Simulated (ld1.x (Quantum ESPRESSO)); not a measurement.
**A TM potential for tin, from input to tests**

Task: generate the file, and judge it by its errors in other configurations, its logarithmic derivatives, its ghosts and its cutoff.

Program: ld1.x (Quantum ESPRESSO) 7.5. Reference atom: PBE, non-relativistic, spherical and spin-unpolarised. All values are calculated.

**1. The atom and the settings**

The settings as typed:

| Property | Result |
| --- | --- |
| element | tin (Sn, Z = 50) |
| type | norm-conserving Troullier–Martins (Kleinman–Bylander form) |
| frozen core | [Ar] 3d10 4s2 |
| valence charge | 20 |
| reference configuration | 4p6 4d10 5s2 5p2 |
| partial waves | 5s (bound): rc 2.10 bohr; 4d (bound): rc 1.45 bohr; 4p (bound): rc 0.90 bohr |
| occupied shells without a wave | 5p |
| local potential | the p channel |
| core correction | not asked for |

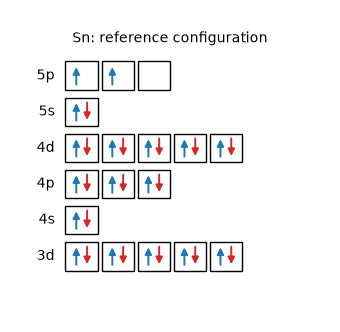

The outer shells as boxes. The arrows follow Hund's rule for the drawing; the calculation itself is spin-unpolarised.

**2. The generation run**

The input, Sn.in:

```
 &input
   title='Sn', zed=50., rel=0, dft='PBE', iswitch=3,
   config='[Kr] 4d10 5s2 5p2',
   nld=3, rlderiv=2.30, eminld=-8.0, emaxld=5.0, deld=0.04
 /
 &inputp
   pseudotype=2, tm=.true., lloc=1,
   nlcc=.false.,
   file_pseudopw='Sn.UPF', file_wfcaegen='ae.wfc', file_wfcncgen='nc.wfc', file_beta='beta', file_chi='chi'
 /
3
5S  1  0   2.00   0.00  2.10  2.10  0.0
4D  3  2  10.00   0.00  1.45  1.45  0.0
4P  2  1   6.00   0.00  0.90  0.90  0.0
 &test
   configts(1)='4p6 4d10 5s2 5p2'
 /
```

Run with:

```
$ ld1.x < Sn.in > Sn.out
```

Output in Sn.out (without the banner and most projector matrices):

```text
     Program LD1 v.7.5
     --------------------------- All-electron run ----------------------------

     Sn

     atomic number is 50.00
     dft =PBE   lsd =0 sic =0 latt =0  beta=0.20 tr2=1.0E-14
     Exchange-correlation= PBE
                           (   1   4   3   4   0   0   0)
     mesh =1243 r(mesh) = 100.78374 a.u. xmin = -7.00 dx = 0.01250
     1 Ry =  13.60569312 eV

     n l     nl                  e(Ry)          e(Ha)          e(eV)
     1 0     1S 1( 2.00)     -2055.8380     -1027.9190    -27971.1014
     2 0     2S 1( 2.00)      -303.3159      -151.6580     -4126.8236
     2 1     2P 1( 6.00)      -283.7369      -141.8685     -3860.4378
     3 0     3S 1( 2.00)       -58.3351       -29.1675      -793.6894
     3 1     3P 1( 6.00)       -50.2637       -25.1318      -683.8722
     4 0     4S 1( 2.00)        -9.1177        -4.5588      -124.0525
     4 1     4P 1( 6.00)        -6.4350        -3.2175       -87.5527
     3 2     3D 1(10.00)       -35.2980       -17.6490      -480.2544
     4 2     4D 1(10.00)        -2.0049        -1.0024       -27.2777
     5 0     5S 1( 2.00)        -0.7210        -0.3605        -9.8099
     5 1     5P 1( 2.00)        -0.2770        -0.1385        -3.7693

     final scf error:  8.2E-15 reached in  37 iterations

     Etot =  -12049.711393 Ry,   -6024.855696 Ha, -163944.675429 eV

     Ekin =   12044.968624 Ry,    6022.484312 Ha,  163880.146768 eV
     Encl =  -28650.474389 Ry,  -14325.237194 Ha, -389809.562359 eV
     Eh   =    4877.077815 Ry,    2438.538908 Ha,   66356.024089 eV
     Exc  =    -321.283443 Ry,    -160.641721 Ha,   -4371.283928 eV

     normalization and overlap integrals

     s(1S/1S) =  1.000000  <r> =   0.0304  <r2> =    0.0012  r(max) =   0.0203
     s(2S/2S) =  1.000000  <r> =   0.1314  <r2> =    0.0203  r(max) =   0.1123
     s(2P/2P) =  1.000000  <r> =   0.1121  <r2> =    0.0153  r(max) =   0.0874
     s(3S/3S) =  1.000000  <r> =   0.3526  <r2> =    0.1419  r(max) =   0.3208
     s(3P/3P) =  1.000000  <r> =   0.3436  <r2> =    0.1368  r(max) =   0.3051
     s(4S/4S) =  1.000000  <r> =   0.8490  <r2> =    0.8153  r(max) =   0.7695
     s(4P/4P) =  1.000000  <r> =   0.8990  <r2> =    0.9232  r(max) =   0.7989
     s(3D/3D) =  1.000000  <r> =   0.3147  <r2> =    0.1174  r(max) =   0.2530
     s(4D/4D) =  1.000000  <r> =   1.0886  <r2> =    1.4083  r(max) =   0.8829
     s(5S/5S) =  1.000000  <r> =   2.4979  <r2> =    7.1295  r(max) =   2.0917
     s(5P/5P) =  1.000000  <r> =   3.2640  <r2> =   12.4755  r(max) =   2.5869

     ------------------------ End of All-electron run ------------------------

     --------------------- Generating NC pseudopotential ---------------------

      Generating local pot.: lloc=1, matching radius rcloc =   0.9000

      Wfc   5S  rcut= 2.092  Using Troullier-Martins method

      Wfc   4D  rcut= 1.438  Using Troullier-Martins method

     ------------------- End of pseudopotential generation -------------------

     [... the all-electron block is printed once more ...]


     Computing logarithmic derivative in   2.29733
     Message from routine run_pseudo:
     Warning: convergence not achieved
     Computing logarithmic derivative in   2.29733
     Computing the partial wave expansion
     R is outside the sphere for l=    0 j= 0.00
       no projector for channel:   1
     R is outside the sphere for l=    2 j= 0.00

     ---------------------- Testing the pseudopotential ----------------------

     Sn

     atomic number is 50.00   valence charge is 20.00
     dft =PBE   lsd =0 sic =0 latt =0  beta=0.20 tr2=1.0E-14
     mesh =1243 r(mesh) = 100.78374 xmin = -7.00 dx = 0.01250

     n l     nl             e AE (Ry)        e PS (Ry)    De AE-PS (Ry)
     2 1     4P   1( 6.00)       -6.43500       -6.43500        0.00000
     3 2     4D   1(10.00)       -2.00487       -2.00487       -0.00000
     1 0     5S   1( 2.00)       -0.72101       -0.72101        0.00000
     3 1     5P   1( 2.00)       -0.27704       -0.28020        0.00315

     eps = 1.7E-12  iter =201

     Etot =  -12049.711393 Ry,   -6024.855696 Ha, -163944.675429 eV
     Etotps =  -333.830413 Ry,    -166.915206 Ha,   -4541.994150 eV

     Ekin =     146.272663 Ry,      73.136332 Ha,    1990.140970 eV
     Encl =    -721.263725 Ry,    -360.631863 Ha,   -9813.292906 eV
     Ehrt =     282.261370 Ry,     141.130685 Ha,    3840.361581 eV
     Ecxc =     -30.116060 Ry,     -15.058030 Ha,    -409.749873 eV
     Epseu=     -10.984661 Ry,      -5.492330 Ha,    -149.453922 eV

     ---------------------- End of pseudopotential test ----------------------
```

Wall time 2.6 s (1 thread, shared host). (Generation and the later configuration tests together.)

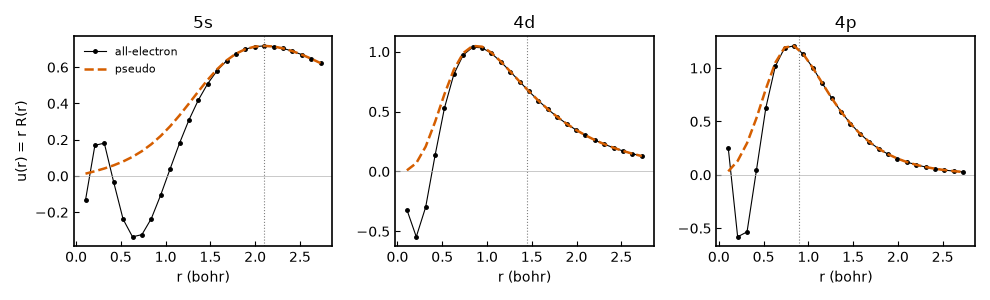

All-electron and pseudo partial waves (5s, 4d, 4p), with the matching radii dotted. The curves join 26 sampled radii, too few to resolve the innermost nodes.

**3. Transferability test**

The input, Sn.test.in:

```
 &input
   title='Sn', zed=50., rel=0, dft='PBE', iswitch=2,
   config='[Kr] 4d10 5s2 5p2'
 /
 &test
   file_pseudo='Sn.UPF', nconf=8,
   configts(1)='4p6 4d10 5s2 5p2',
   configts(2)='4p6 4d10 5s2 5p1',
   configts(3)='4p6 4d10 5s2 5p0',
   configts(4)='4p6 4d10 5s1 5p0',
   configts(5)='4p6 4d10 5s0 5p0',
   configts(6)='4p6 4d10 5s2 5p1.5',
   configts(7)='4p6 4d9 5s2 5p3',
   configts(8)='4p6 4d10 5s2 5p2.3'
 /
```

Run with:

```
$ ld1.x < Sn.test.in > Sn.test.out
```

Sn.test.out, the pseudopotential blocks, each with the warnings that came before it:

```text
     Warning: convergence not achieved
     ---------------------- Testing the pseudopotential ----------------------

     Sn

     atomic number is 50.00   valence charge is 20.00
     dft =PBE   lsd =0 sic =0 latt =0  beta=0.20 tr2=1.0E-14
     mesh =1243 r(mesh) = 100.78374 xmin = -7.00 dx = 0.01250

     n l     nl             e AE (Ry)        e PS (Ry)    De AE-PS (Ry)
     2 1     4P   1( 6.00)       -6.43500       -6.43500        0.00000
     3 2     4D   1(10.00)       -2.00487       -2.00487       -0.00000
     1 0     5S   1( 2.00)       -0.72101       -0.72101        0.00000
     3 1     5P   1( 2.00)       -0.27704       -0.28020        0.00315

     eps = 2.4E-12  iter =201

     Etot =  -12049.711393 Ry,   -6024.855697 Ha, -163944.675434 eV
     Etotps =  -333.830413 Ry,    -166.915206 Ha,   -4541.994150 eV

     Ekin =     146.272663 Ry,      73.136332 Ha,    1990.140970 eV
     Encl =    -721.263725 Ry,    -360.631863 Ha,   -9813.292906 eV
     Ehrt =     282.261370 Ry,     141.130685 Ha,    3840.361581 eV
     Ecxc =     -30.116060 Ry,     -15.058030 Ha,    -409.749873 eV
     Epseu=     -10.984661 Ry,      -5.492330 Ha,    -149.453922 eV

     ---------------------- End of pseudopotential test ----------------------

     Warning: convergence not achieved
     ---------------------- Testing the pseudopotential ----------------------

     Sn

     atomic number is 50.00   valence charge is 20.00
     dft =PBE   lsd =0 sic =0 latt =0  beta=0.20 tr2=1.0E-14
     mesh =1243 r(mesh) = 100.78374 xmin = -7.00 dx = 0.01250

     n l     nl             e AE (Ry)        e PS (Ry)    De AE-PS (Ry)
     2 1     4P   1( 6.00)       -7.01825       -7.02383        0.00558  !
     3 2     4D   1(10.00)       -2.58653       -2.59125        0.00472
     1 0     5S   1( 2.00)       -1.24560       -1.24739        0.00179
     3 1     5P   1( 1.00)       -0.75624       -0.76202        0.00578  !

     eps = 2.2E-12  iter =201

     Etot =  -12049.201673 Ry,   -6024.600836 Ha, -163937.740334 eV
     Etotps =  -333.316253 Ry,    -166.658126 Ha,   -4534.998645 eV
     dEtot_ae =       0.509721 Ry
     dEtot_ps =       0.514160 Ry,   Delta E=      -0.004440 Ry

     Ekin =     145.779793 Ry,      72.889896 Ha,    1983.435123 eV
     Encl =    -709.464707 Ry,    -354.732354 Ha,   -9652.759089 eV
     Ehrt =     270.967853 Ry,     135.483926 Ha,    3686.705453 eV
     Ecxc =     -29.707065 Ry,     -14.853533 Ha,    -404.185212 eV
     Epseu=     -10.892126 Ry,      -5.446063 Ha,    -148.194920 eV

     ---------------------- End of pseudopotential test ----------------------

     Warning: convergence not achieved
     ---------------------- Testing the pseudopotential ----------------------

     Sn

     atomic number is 50.00   valence charge is 20.00
     dft =PBE   lsd =0 sic =0 latt =0  beta=0.20 tr2=1.0E-14
     mesh =1243 r(mesh) = 100.78374 xmin = -7.00 dx = 0.01250

     n l     nl             e AE (Ry)        e PS (Ry)    De AE-PS (Ry)
     2 1     4P   1( 6.00)       -7.70741       -7.72019        0.01278  !
     3 2     4D   1(10.00)       -3.27161       -3.28230        0.01069  !
     1 0     5S   1( 2.00)       -1.84091       -1.84445        0.00354
     3 1     5P   1( 0.00)       -1.30415       -1.31301        0.00886  !

     eps = 2.9E-12  iter =201

     Etot =  -12048.176246 Ry,   -6024.088123 Ha, -163923.788697 eV
     Etotps =  -332.283556 Ry,    -166.141778 Ha,   -4520.948097 eV
     dEtot_ae =       1.535147 Ry
     dEtot_ps =       1.546856 Ry,   Delta E=      -0.011709 Ry

     Ekin =     145.005538 Ry,      72.502769 Ha,    1972.900858 eV
     Encl =    -695.506623 Ry,    -347.753311 Ha,   -9462.849673 eV
     Ehrt =     258.266558 Ry,     129.133279 Ha,    3513.895538 eV
     Ecxc =     -29.236063 Ry,     -14.618032 Ha,    -397.776905 eV
     Epseu=     -10.812967 Ry,      -5.406484 Ha,    -147.117915 eV

     ---------------------- End of pseudopotential test ----------------------

     Warning: convergence not achieved
     ---------------------- Testing the pseudopotential ----------------------

     Sn

     atomic number is 50.00   valence charge is 20.00
     dft =PBE   lsd =0 sic =0 latt =0  beta=0.20 tr2=1.0E-14
     mesh =1243 r(mesh) = 100.78374 xmin = -7.00 dx = 0.01250

     n l     nl             e AE (Ry)        e PS (Ry)    De AE-PS (Ry)
     2 1     4P   1( 6.00)       -8.56917       -8.57256        0.00339
     3 2     4D   1(10.00)       -4.12219       -4.12651        0.00432
     1 0     5S   1( 1.00)       -2.54065       -2.54424        0.00360
     3 1     5P   1( 0.00)       -1.95069       -1.96090        0.01021  !

     eps = 3.4E-11  iter =201

     Etot =  -12045.989010 Ry,   -6022.994505 Ha, -163894.029827 eV
     Etotps =  -330.092662 Ry,    -165.046331 Ha,   -4491.139462 eV
     dEtot_ae =       3.722383 Ry
     dEtot_ps =       3.737751 Ry,   Delta E=      -0.015367 Ry

     Ekin =     145.384518 Ry,      72.692259 Ha,    1978.057140 eV
     Encl =    -678.586488 Ry,    -339.293244 Ha,   -9232.639507 eV
     Ehrt =     243.479216 Ry,     121.739608 Ha,    3312.703501 eV
     Ecxc =     -28.649125 Ry,     -14.324562 Ha,    -389.791197 eV
     Epseu=     -11.720785 Ry,      -5.860392 Ha,    -159.469400 eV

     ---------------------- End of pseudopotential test ----------------------

     ---------------------- Testing the pseudopotential ----------------------

     Sn

     atomic number is 50.00   valence charge is 20.00
     dft =PBE   lsd =0 sic =0 latt =0  beta=0.20 tr2=1.0E-14
     mesh =1243 r(mesh) = 100.78374 xmin = -7.00 dx = 0.01250

     n l     nl             e AE (Ry)        e PS (Ry)    De AE-PS (Ry)
     2 1     4P   1( 6.00)       -9.49135       -9.47977       -0.01158  !
     3 2     4D   1(10.00)       -5.02974       -5.02317       -0.00658  !
     1 0     5S   1( 0.00)       -3.27885       -3.28113        0.00228
     3 1     5P   1( 0.00)       -2.63390       -2.64462        0.01073  !

     eps = 3.7E-15  iter =  9

     Etot =  -12043.081087 Ry,   -6021.540543 Ha, -163854.465524 eV
     Etotps =  -327.181698 Ry,    -163.590849 Ha,   -4451.533774 eV
     dEtot_ae =       6.630306 Ry
     dEtot_ps =       6.648715 Ry,   Delta E=      -0.018409 Ry

     Ekin =     145.772585 Ry,      72.886292 Ha,    1983.337056 eV
     Encl =    -660.574235 Ry,    -330.287117 Ha,   -8987.570320 eV
     Ehrt =     228.530472 Ry,     114.265236 Ha,    3109.315471 eV
     Ecxc =     -28.065202 Ry,     -14.032601 Ha,    -381.846527 eV
     Epseu=     -12.845318 Ry,      -6.422659 Ha,    -174.769454 eV

     ---------------------- End of pseudopotential test ----------------------

     Warning: convergence not achieved
     ---------------------- Testing the pseudopotential ----------------------

     Sn

     atomic number is 50.00   valence charge is 20.00
     dft =PBE   lsd =0 sic =0 latt =0  beta=0.20 tr2=1.0E-14
     mesh =1243 r(mesh) = 100.78374 xmin = -7.00 dx = 0.01250

     n l     nl             e AE (Ry)        e PS (Ry)    De AE-PS (Ry)
     2 1     4P   1( 6.00)       -6.71121       -6.71381        0.00260
     3 2     4D   1(10.00)       -2.28055       -2.28276        0.00222
     1 0     5S   1( 2.00)       -0.97250       -0.97341        0.00091
     3 1     5P   1( 1.50)       -0.50628       -0.51071        0.00442

     eps = 1.3E-12  iter =201

     Etot =  -12049.516539 Ry,   -6024.758269 Ha, -163942.024306 eV
     Etotps =  -333.633661 Ry,    -166.816830 Ha,   -4539.317202 eV
     dEtot_ae =       0.194854 Ry
     dEtot_ps =       0.196752 Ry,   Delta E=      -0.001898 Ry

     Ekin =     146.062749 Ry,      73.031374 Ha,    1987.284935 eV
     Encl =    -715.677451 Ry,    -357.838726 Ha,   -9737.287779 eV
     Ehrt =     276.841819 Ry,     138.420909 Ha,    3766.624832 eV
     Ecxc =     -29.922279 Ry,     -14.961139 Ha,    -407.113339 eV
     Epseu=     -10.938498 Ry,      -5.469249 Ha,    -148.825850 eV

     ---------------------- End of pseudopotential test ----------------------

     Warning: convergence not achieved
     ---------------------- Testing the pseudopotential ----------------------

     Sn

     atomic number is 50.00   valence charge is 20.00
     dft =PBE   lsd =0 sic =0 latt =0  beta=0.20 tr2=1.0E-14
     mesh =1243 r(mesh) = 100.78374 xmin = -7.00 dx = 0.01250

     n l     nl             e AE (Ry)        e PS (Ry)    De AE-PS (Ry)
     2 1     4P   1( 6.00)       -6.92914       -6.93630        0.00716  !
     3 2     4D   1( 9.00)       -2.44121       -2.44595        0.00474
     1 0     5S   1( 2.00)       -0.85447       -0.84683       -0.00764  !
     3 1     5P   1( 3.00)       -0.35698       -0.36194        0.00496

     eps = 1.9E-09  iter =201

     Etot =  -12047.805346 Ry,   -6023.902673 Ha, -163918.742345 eV
     Etotps =  -331.925946 Ry,    -165.962973 Ha,   -4516.082561 eV
     dEtot_ae =       1.906047 Ry
     dEtot_ps =       1.904467 Ry,   Delta E=       0.001580 Ry

     Ekin =     142.752988 Ry,      71.376494 Ha,    1942.253344 eV
     Encl =    -709.405801 Ry,    -354.702900 Ha,   -9651.957624 eV
     Ehrt =     274.368044 Ry,     137.184022 Ha,    3732.967412 eV
     Ecxc =     -29.338231 Ry,     -14.669115 Ha,    -399.166967 eV
     Epseu=     -10.302946 Ry,      -5.151473 Ha,    -140.178726 eV

     ---------------------- End of pseudopotential test ----------------------

     Warning: convergence not achieved
     ---------------------- Testing the pseudopotential ----------------------

     Sn

     atomic number is 50.00   valence charge is 20.00
     dft =PBE   lsd =0 sic =0 latt =0  beta=0.20 tr2=1.0E-14
     mesh =1243 r(mesh) = 100.78374 xmin = -7.00 dx = 0.01250

     n l     nl             e AE (Ry)        e PS (Ry)    De AE-PS (Ry)
     2 1     4P   1( 6.00)       -6.28730       -6.28590       -0.00139
     3 2     4D   1(10.00)       -1.85728       -1.85606       -0.00122
     1 0     5S   1( 2.00)       -0.58349       -0.58289       -0.00060
     3 1     5P   1( 2.30)       -0.15205       -0.15445        0.00240

     eps = 6.1E-13  iter =201

     Etot =  -12049.775487 Ry,   -6024.887743 Ha, -163945.547473 eV
     Etotps =  -333.895340 Ry,    -166.947670 Ha,   -4542.877530 eV
     dEtot_ae =      -0.064094 Ry
     dEtot_ps =      -0.064927 Ry,   Delta E=       0.000834 Ry

     Ekin =     146.361390 Ry,      73.180695 Ha,    1991.348160 eV
     Encl =    -724.250595 Ry,    -362.125298 Ha,   -9853.931344 eV
     Ehrt =     285.222143 Ry,     142.611071 Ha,    3880.644948 eV
     Ecxc =     -30.218270 Ry,     -15.109135 Ha,    -411.140507 eV
     Epseu=     -11.010008 Ry,      -5.505004 Ha,    -149.798788 eV

     ---------------------- End of pseudopotential test ----------------------
```

The tests as a table, with energies relative to 4p6 4d10 5s2 5p2. A star marks tests that logged a warning.

| valence configuration | charge | ΔE all-electron (eV) | error AE − PS (meV) |
| --- | --- | --- | --- |
| 4p6 4d10 5s2 5p1 * | +1 | 6.935 | -60 |
| 4p6 4d10 5s2 5p0 * | +2 | 20.887 | -159 |
| 4p6 4d10 5s1 5p0 * | +3 | 50.646 | -209 |
| 4p6 4d10 5s0 5p0 | +4 | 90.210 | -250 |
| 4p6 4d10 5s2 5p1.5 * | +0.5 | 2.651 | -26 |
| 4p6 4d9 5s2 5p3 * | 0 | 25.933 | +21 |
| 4p6 4d10 5s2 5p2.3 * | -0.3 | -0.872 | +11 |

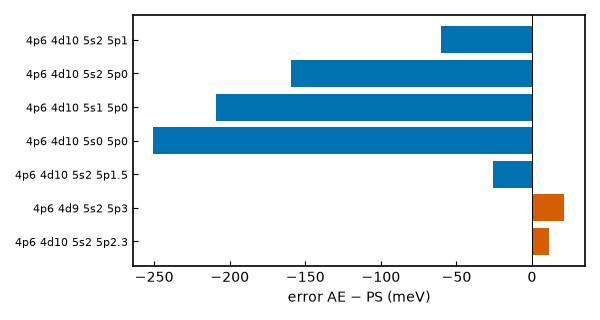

Error of the potential in each test configuration.

**4. Scattering by logarithmic derivatives**

Taken from the files of the generation run. The phase is arctan(r·u′/u) with u = r·R, unwrapped, with energies in Ry. A pole is an energy at which the radial function vanishes at the test radius. The pseudo phase is shifted by a multiple of π to meet the all-electron one at the reference energy. Levels narrower than the energy grid can be missing from the poles. The last column is the largest difference on the grid between −1 and +1 Ry.

| channel | radius (bohr) | reference (Ry) | poles AE | poles PS | window around the reference with phases within 0.05 rad (Ry) | largest difference near zero (rad) |
| --- | --- | --- | --- | --- | --- | --- |
| s | 2.30 | -0.72 | 2.05 | -3.25, 2.07 | above -3.0 | 0.002 |
| p | 2.30 | -6.43 | -6.40, 3.38 | -6.40, 3.31 | the whole range | 0.029 |
| d | 2.30 | -2.00 | -1.84 | -1.84 | the whole range | 0.001 |

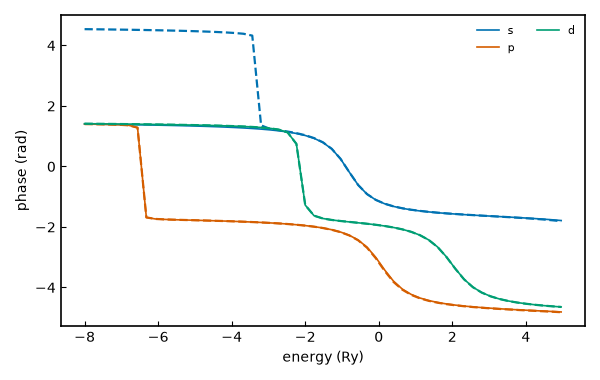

All-electron (solid) and pseudo (dashed) phases against energy.

**5. Cutoff and ghost test in a Bessel basis**

This step uses the generator's waves and projectors in a separate script. Basis: spherical Bessel functions vanishing at 20 bohr, q² up to the cutoff; potential fixed at the reference.

All-electron valence levels (Ry): 5s -0.7210, 4d -2.0049, 4p -6.4350, 5p -0.2770. The lowest levels of each channel (Ry) by cutoff; the last column sums, over occupied levels, occupation times the distance from the level at 400 Ry. A positive value at high cutoff is not a bound level.

```csv
cutoff (Ry),s #1,s #2,d #1,p #1,p #2,f #1,Σ f·Δε (mRy)
8,-0.7120,-0.2484,-0.0494,-3.2369,-0.0881,0.1047,39145.0
15,-2.1224,-0.7149,-0.4007,-5.2959,-0.1876,0.1047,23073.7
25,-2.6607,-0.7203,-1.0590,-6.1545,-0.2545,0.1046,11194.2
40,-2.8447,-0.7209,-1.7316,-6.2513,-0.2693,0.1046,3856.9
55,-3.1294,-0.7210,-1.9459,-6.2920,-0.2705,0.1046,1466.7
80,-3.2494,-0.7210,-2.0023,-6.3990,-0.2771,0.1046,248.3
110,-3.2554,-0.7210,-2.0046,-6.4294,-0.2798,0.1046,36.8
160,-3.2693,-0.7210,-2.0048,-6.4316,-0.2800,0.1046,21.0
200,-3.2723,-0.7210,-2.0048,-6.4342,-0.2801,0.1046,4.9
230,-3.2724,-0.7210,-2.0048,-6.4348,-0.2802,0.1046,1.0
260,-3.2725,-0.7210,-2.0048,-6.4348,-0.2802,0.1046,0.7
350,-3.2727,-0.7210,-2.0048,-6.4349,-0.2802,0.1046,0.1
400,-3.2727,-0.7210,-2.0048,-6.4350,-0.2802,0.1046,0.0
```

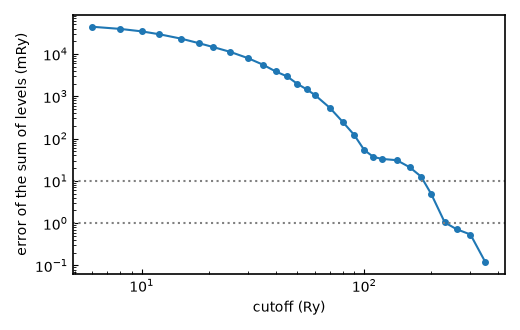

Occupation-weighted error of the valence levels against the cutoff; the dotted lines mark 10 and 1 mRy.

The sum stays within 10 mRy from 200 Ry and within 1 mRy from 260 Ry. The sum leaves out empty levels, which can need more. Ghost test: ghost state, bound below the all-electron valence or empty levels of the same l: s at -44.5 eV.

**6. Outcome**

| quantity | value |
| --- | --- |
| cutoffs for 10 and 1 mRy, occupied levels | 200 Ry and 260 Ry |
| bound ghosts | s at -44.53 eV |
| largest miss of a reference level | 43 meV (5p) |
| largest test error (AE − PS) | -250 meV, for 4p6 4d10 5s0 5p0 |
| largest phase difference near zero energy, channels read | 0.029 rad |

**Reading.** It has a bound ghost (s), a state that the atom doesn't have, and that rules the file out. Already in the reference configuration the 5p level is off by 43 meV; it has no partial wave or projector of its own. The worst unpolarised test, 4p6 4d10 5s0 5p0, is off by 250 meV on 90.2 eV; by total energies transferability rates as fair for so large an energy. That test lies far up in energy; among those under 40 eV, nearer to bonding, the largest error is 159 meV. It counts as very hard, with 200 Ry needed at the looser tolerance. The slowest occupied level is 4p: taken alone it needs 200 Ry to come within 1 mRy, against 100 Ry for 5p. Near zero energy the phases of the channels with partial waves agree within 0.029 rad. These are tests on the free atom; a crystal test is still owed.
